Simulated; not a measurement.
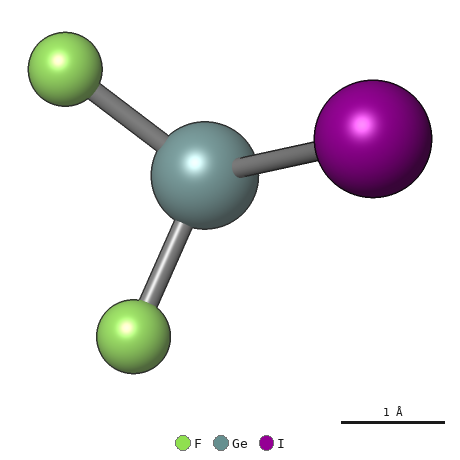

The structure as it stands in the input.

The calculation was set up as follows.

```yaml
crystal:
  periodic: [false, false, false]
  atoms:
    - {symbol: F, position_ang: [1.145546, 0.767138, 0.990416]}
    - {symbol: Ge, position_ang: [-0.204066, -0.192950, 0.489654]}
    - {symbol: F, position_ang: [0.553796, -1.620250, -0.128771]}
    - {symbol: I, position_ang: [-1.439777, 0.985861, -1.371699]}
basis:
  gaussian: {orbitals: def2-SVP}
magnetization: {spin_polarized: false, initial_magnetization: 1}
hamiltonian: {xc: {name: revPBE}, dispersion: d4}
md: {timestep: 2 fs, n_steps: 50, ensemble: nvt_langevin, temperature: 700, initial_velocities: maxwell_boltzmann, friction: 0.01, seed: 917}
```

It was started with:

```sh
dft run in.yaml --threads 4 --pin off --events-out ev --progress --plain --max-ram 10444MiB
```

Output (its end):

```
mean field -70038.33633225 eV, -2573.8613865206 hartree, gradient 3.1e-5 eV, S^2 0.750000; 5 other end points of the search recorded, 0 dependent functions left out
the calculation of the forces begins
reference -70038.33636662 eV, -2573.8613877838 hartree; 38, 37 occupied and 48, 49 virtual orbitals, 963 factors
md step    50: t =   100.00 fs  T =   398.7 K  F+E_penalty+E_count = -70038.58121229 eV  E_kin = 0.206159 eV  (114 SCF iters)
Total energy: -70038.58124666 eV, -2573.8703869594 hartree
Atom 0 at     1.412217     0.328909     1.197395 Å, force    -0.092612     0.290927    -0.133816 eV/Å
Atom 1 at    -0.158115    -0.253913     0.623664 Å, force     0.478698    -1.293907     0.056409 eV/Å
Atom 2 at     0.375187    -1.886999     0.052117 Å, force    -0.404727     0.797688     0.252793 eV/Å
Atom 3 at    -1.397071     0.869126    -1.318868 Å, force     0.018641     0.205293    -0.175387 eV/Å
Dipole moment:    -0.386272     0.220015     0.039179 e Å
```

The calculation finished and met its thresholds.

Cost: the calculation behind this (4 atoms in its input) took 50 s of wall time on 4 threads of Arm Neoverse V1. The host was shared with other jobs. The program was a development build.
